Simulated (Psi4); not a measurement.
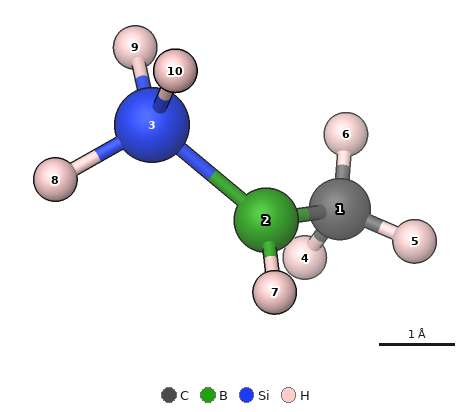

Figure 1. The structure (ball-and-stick view, seen at a tilt; atoms are numbered from 1 in the order of the input).

Single-point calculation of CH$_{7}$BSi (charge +1)

System: CH$_{7}$BSi, charge +1, multiplicity 2.
Method: PBE0/def2-SVPD, UKS (Psi4 1.11).

The geometry was optimised with PBE0/def2-SVPD.

### Input file (ch7bsi.py)
```python
import psi4

psi4.set_memory('1600 MB')
psi4.set_num_threads(1)
psi4.set_output_file('ch7bsi.out', False)

molecule = psi4.geometry("""
1 2
C     -2.06692574     1.85265348    -1.09187998
B      0.20653006     0.00588461    -1.30598217
Si     1.92395851    -1.67433136     1.67421609
H     -3.71291499     0.57186703    -1.35881891
H     -2.20856639     3.24695955    -2.62699143
H     -2.34865934     2.76695967     0.75104708
H      0.96727143    -0.55442297    -3.39331506
H      2.18986566    -4.46691194     1.29641637
H      0.62722278    -1.24340389     4.15221018
H      4.54763726    -0.61834106     1.89118877
units bohr
symmetry c1
""")

psi4.set_options({
    'reference': 'uks',
})

energy_value = psi4.energy('pbe0/def2-SVPD', molecule=molecule)
print(f'total energy {energy_value:.8f} hartree = {energy_value * 27.211386:.5f} eV')
```

Machine: 1 thread of AMD EPYC (Zen 3), 192 GiB of memory available, shared host.

Command:
```bash
python ch7bsi.py
```

### Output
```
Psi4 1.11 release

   => Loading Basis Set <=

    Name: DEF2-SVPD
    Role: ORBITAL
    Keyword: BASIS

         ---------------------------------------------------------
                                   SCF
                              UKS Reference
                        1 Threads,   1525 MiB Core
         ---------------------------------------------------------

  ==> Geometry <==

    Molecular point group: c1
    Full point group: C1

    Geometry (in Bohr), charge = 1, multiplicity = 2:

       Center              X                  Y                   Z               Mass
    ------------   -----------------  -----------------  -----------------  -----------------
         C           -2.607223565639     2.280723897792    -1.437776987131    12.000000000000
         B           -0.333767765639     0.433955027792    -1.651879177131    11.009305360000
         SI           1.383660684361    -1.246260942208     1.328319082869    27.976926534650
         H           -4.253212815639     0.999937447792    -1.704715917131     1.007825032230
         H           -2.748864215639     3.675029967792    -2.972888437131     1.007825032230
         H           -2.888957165639     3.195030087792     0.405150072869     1.007825032230
         H            0.426973604361    -0.126352552208    -3.739212067131     1.007825032230
         H            1.649567834361    -4.038841522208     0.950519362869     1.007825032230
         H            0.086924954361    -0.815333472208     3.806313172869     1.007825032230
         H            4.007339434361    -0.190270642208     1.545291762869     1.007825032230

  Running in c1 symmetry.

  Rotational constants: A =      0.94359  B =      0.13681  C =      0.12751 [cm^-1]
  Rotational constants: A =  28288.19259  B =   4101.35630  C =   3822.66631 [MHz]
  Nuclear repulsion =   90.660547949166727

  Charge       = 1
  Multiplicity = 2
  Electrons    = 31
  Nalpha       = 16
  Nbeta        = 15

  ==> Algorithm <==

  SCF Algorithm Type is DF.
  DIIS enabled.
  MOM disabled.
  Fractional occupation disabled.
  Guess Type is SAD.
  Energy threshold   = 1.00e-06
  Density threshold  = 1.00e-06
  Integral threshold = 1.00e-12

  ==> Primary Basis <==

  Basis Set: DEF2-SVPD
    Blend: DEF2-SVPD
    Number of shells: 54
    Number of basis functions: 120
    Number of Cartesian functions: 126
    Spherical Harmonics?: true
    Max angular momentum: 2

  ==> DFT Potential <==

   => LibXC <=

    Version 7.1.2

   => Composite Functional: PBE0 <=

    PBE0 Hyb-GGA Exchange-Correlation Functional

    Deriv               =              1
    GGA                 =           TRUE
    Meta                =          FALSE

    Exchange Hybrid     =           TRUE
    MP2 Hybrid          =          FALSE

   => Exchange Functionals <=

    0.7500   Perdew, Burke & Ernzerhof

   => Exact (HF) Exchange <=

    0.2500               HF

   => Correlation Functionals <=

    1.0000   Perdew, Burke & Ernzerhof

   => LibXC Density Thresholds  <==

    XC_HYB_GGA_XC_PBEH:  1.00E-15

   => Molecular Quadrature <=

    Radial Scheme          =       TREUTLER
    Pruning Scheme         =           NONE
    Nuclear Scheme         =       TREUTLER

    Blocking Scheme        =         OCTREE
    BS radius alpha        =              1
    Pruning alpha          =              1
    Radial Points          =             75
    Spherical Points       =            302
    Total Points           =         217190
    Total Blocks           =           1666
    Max Points             =            256
    Max Functions          =            119
    Weights Tolerance      =       1.00E-15

   => Loading Basis Set <=

    Name: (DEF2-SVPD AUX)
    Role: JKFIT
    Keyword: DF_BASIS_SCF

  ==> Integral Setup <==

  DFHelper Memory: AOs need 0.047 GiB; user supplied 0.462 GiB.
  SCF_SUBTYPE=INCORE selected. In-core MEM_DF algorithm will be used.
  Using in-core AOs.

  ==> MemDFJK: Density-Fitted J/K Matrices <==

    J tasked:                   Yes
    K tasked:                   Yes
    wK tasked:                   No
    Memory [MiB]:               472
    Algorithm:                 Core
    Schwarz Cutoff:           1E-12
    Mask sparsity (%):       0.8333
    Fitting Condition:        1E-10

   => Auxiliary Basis Set <=

  Basis Set: (DEF2-SVPD AUX)
    Blend: DEF2-UNIVERSAL-JKFIT
    Number of shells: 130
    Number of basis functions: 404
    Number of Cartesian functions: 473
    Spherical Harmonics?: true
    Max angular momentum: 4

  Cached 100.0% of DFT collocation blocks in 0.656 [GiB].

  Minimum eigenvalue in the overlap matrix is 2.3178104677E-04.
  Reciprocal condition number of the overlap matrix is 2.5631079252E-05.
    Using symmetric orthogonalization.

  ==> Pre-Iterations <==

  SCF Guess: Superposition of Atomic Densities via on-the-fly atomic UHF (no occupation information).

   -------------------------
    Irrep   Nso     Nmo
   -------------------------
     A        120     120
   -------------------------
    Total     120     120
   -------------------------

  ==> Iterations <==

                           Total Energy        Delta E     RMS |[F,P]|

   @DF-UKS iter SAD:  -355.58943325993755   -3.55589e+02   0.00000e+00
   @DF-UKS iter   1:  -355.75576826825107   -1.66335e-01   4.48101e-03 ADIIS/DIIS
   @DF-UKS iter   2:  -355.65602174292093    9.97465e-02   5.20970e-03 ADIIS/DIIS
   @DF-UKS iter   3:  -355.89846256643369   -2.42441e-01   7.19866e-04 ADIIS/DIIS
   @DF-UKS iter   4:  -355.90388156225805   -5.41900e-03   2.03442e-04 ADIIS/DIIS
   @DF-UKS iter   5:  -355.90440551193291   -5.23950e-04   6.68724e-05 DIIS
   @DF-UKS iter   6:  -355.90448310279930   -7.75909e-05   2.00290e-05 DIIS
   @DF-UKS iter   7:  -355.90450220201001   -1.90992e-05   9.57035e-06 DIIS
   @DF-UKS iter   8:  -355.90451096086781   -8.75886e-06   5.48179e-06 DIIS
   @DF-UKS iter   9:  -355.90451312404838   -2.16318e-06   2.59686e-06 DIIS
   @DF-UKS iter  10:  -355.90451357446551   -4.50417e-07   7.99434e-07 DIIS
  Energy and wave function converged.

  ==> Post-Iterations <==

   Electrons on quadrature grid:
      Nalpha   =   16.0000084415 ; deviation = 8.442e-06
      Nbeta    =   15.0000092258 ; deviation = 9.226e-06
      Ntotal   =   31.0000176674 ; deviation = 1.767e-05

   @Spin Contamination Metric:   3.174661166E-03
   @S^2 Expected:                7.500000000E-01
   @S^2 Observed:                7.531746612E-01
   @S   Expected:                5.000000000E-01
   @S   Observed:                5.000000000E-01

    Orbital Energies [Eh]
    ---------------------

    Alpha Occupied:

       1A    -66.484728     2A    -10.445410     3A     -7.088847
       4A     -5.575371     5A     -3.917964     6A     -3.910064
       7A     -3.909763     8A     -0.948656     9A     -0.814601
      10A     -0.715013    11A     -0.655559    12A     -0.631074
      13A     -0.597406    14A     -0.572698    15A     -0.565599
      16A     -0.560978

    Alpha Virtual:

      17A     -0.309001    18A     -0.170884    19A     -0.151905
      20A     -0.140640    21A     -0.134407    22A     -0.107819
      23A     -0.098839    24A     -0.088421    25A     -0.054831
      26A     -0.045199    27A     -0.041447    28A     -0.031976
      29A     -0.024187    30A     -0.017501    31A     -0.007085
      32A      0.007810    33A      0.008723    34A      0.025388
      35A      0.035572    36A      0.055698    37A      0.072164
      38A      0.077491    39A      0.092967    40A      0.100967
      41A      0.109647    42A      0.126831    43A      0.135017
      44A      0.143311    45A      0.155389    46A      0.169718
      47A      0.184454    48A      0.187850    49A      0.194173
      50A      0.200194    51A      0.214566    52A      0.219890
      53A      0.223200    54A      0.235105    55A      0.237313
      56A      0.248965    57A      0.253613    58A      0.256207
      59A      0.269013    60A      0.282024    61A      0.302224
      62A      0.325421    63A      0.342480    64A      0.351511
      65A      0.361463    66A      0.400740    67A      0.412862
      68A      0.422634    69A      0.454897    70A      0.474629
      71A      0.487830    72A      0.495116    73A      0.504809
      74A      0.522203    75A      0.576293    76A      0.610999
      77A      0.631756    78A      0.649329    79A      0.657775
      80A      0.733838    81A      0.741179    82A      0.764021
      83A      0.810698    84A      0.847166    85A      0.854831
      86A      0.880803    87A      0.903815    88A      0.920492
      89A      0.968399    90A      1.013725    91A      1.104048
      92A      1.230268    93A      1.248606    94A      1.349658
      95A      1.405511    96A      1.422350    97A      1.440472
      98A      1.476909    99A      1.509592   100A      1.531127
     101A      1.606671   102A      1.671180   103A      1.694118
     104A      1.702137   105A      1.714200   106A      1.731163
     107A      1.756827   108A      1.839592   109A      1.853751
     110A      1.914865   111A      2.036769   112A      2.043218
     113A      2.060919   114A      2.215962   115A      2.284511
     116A      2.342863   117A      2.422752   118A      2.606471
     119A      2.876814   120A      2.889709

    Beta Occupied:

       1A    -66.483170     2A    -10.444241     3A     -7.083407
       4A     -5.573510     5A     -3.911527     6A     -3.909220
       7A     -3.908916     8A     -0.939633     9A     -0.781224
      10A     -0.693007    11A     -0.634323    12A     -0.626036
      13A     -0.589191    14A     -0.564949    15A     -0.552786

    Beta Virtual:

      16A     -0.446694    17A     -0.296864    18A     -0.161293
      19A     -0.142026    20A     -0.135992    21A     -0.124355
      22A     -0.103255    23A     -0.091816    24A     -0.084614
      25A     -0.051341    26A     -0.039496    27A     -0.035782
      28A     -0.028410    29A     -0.021309    30A     -0.015245
      31A     -0.000705    32A      0.010955    33A      0.014821
      34A      0.032734    35A      0.041528    36A      0.060914
      37A      0.074054    38A      0.081734    39A      0.096778
      40A      0.104941    41A      0.112060    42A      0.128613
      43A      0.140762    44A      0.149242    45A      0.158126
      46A      0.172629    47A      0.187996    48A      0.191733
      49A      0.198901    50A      0.204894    51A      0.218460
      52A      0.223959    53A      0.226761    54A      0.239761
      55A      0.242358    56A      0.251747    57A      0.257578
      58A      0.260545    59A      0.271603    60A      0.285150
      61A      0.304948    62A      0.328756    63A      0.345951
      64A      0.354863    65A      0.365335    66A      0.404179
      67A      0.416224    68A      0.430486    69A      0.464035
      70A      0.482795    71A      0.496545    72A      0.500265
      73A      0.510604    74A      0.539860    75A      0.586275
      76A      0.615239    77A      0.634423    78A      0.654759
      79A      0.667978    80A      0.739148    81A      0.750164
      82A      0.775977    83A      0.813568    84A      0.853804
      85A      0.857531    86A      0.887051    87A      0.910281
      88A      0.929270    89A      0.971615    90A      1.029922
      91A      1.114187    92A      1.241691    93A      1.269648
      94A      1.366270    95A      1.410964    96A      1.428235
      97A      1.446841    98A      1.483063    99A      1.516213
     100A      1.538141   101A      1.612921   102A      1.683545
     103A      1.699827   104A      1.709368   105A      1.720676
     106A      1.739818   107A      1.769341   108A      1.847677
     109A      1.861803   110A      1.918516   111A      2.047090
     112A      2.052929   113A      2.066782   114A      2.221687
     115A      2.295516   116A      2.346428   117A      2.436798
     118A      2.611764   119A      2.881863   120A      2.894112

    Final Occupation by Irrep:
              A
    DOCC [    15 ]
    SOCC [     1 ]
    NA   [    16 ]
    NB   [    15 ]

  @DF-UKS Final Energy:  -355.90451357446551

   => Energetics <=

    Nuclear Repulsion Energy =             90.6605479491667268
    One-Electron Energy =                -661.6179231256222693
    Two-Electron Energy =                 239.5655487983698322
    DFT Exchange-Correlation Energy =     -24.5126871963797548
    Empirical Dispersion Energy =           0.0000000000000000
    VV10 Nonlocal Energy =                  0.0000000000000000
    Total Energy =                       -355.9045135744655113

  UHF NO Occupations:
  HONO-2 :   14  A 1.9995673
  HONO-1 :   15  A 1.9991744
  HONO-0 :   16  A 1.0000000
  LUNO+0 :   17  A 0.0008256
  LUNO+1 :   18  A 0.0004327
  LUNO+2 :   19  A 0.0001381
  LUNO+3 :   20  A 0.0000692

Computation Completed

Properties will be evaluated at   0.000000,   0.000000,   0.000000 [a0]

Properties computed using the SCF density matrix

 Multipole Moments:

 ------------------------------------------------------------------------------------
     Multipole            Electronic (a.u.)      Nuclear  (a.u.)        Total (a.u.)
 ------------------------------------------------------------------------------------

 L = 1.  Multiply by 2.5417464519 to convert [e a0] to [Debye]
 Dipole X            :          1.4103523           -1.6611590           -0.2508067
 Dipole Y            :         -0.9358046            1.1056646            0.1698600
 Dipole Z            :         -0.3994173            0.0008673           -0.3985500
 Magnitude           :                                                    0.5005982

 ------------------------------------------------------------------------------------

	total time  =         23 seconds =       0.38 minutes
```

### Key numbers

- outcome: converged
- total energy: −355.904514 hartree
- basis functions: 120
- ⟨S²⟩: 0.753
- wall time: 26 s
- peak memory: 0.92 GiB
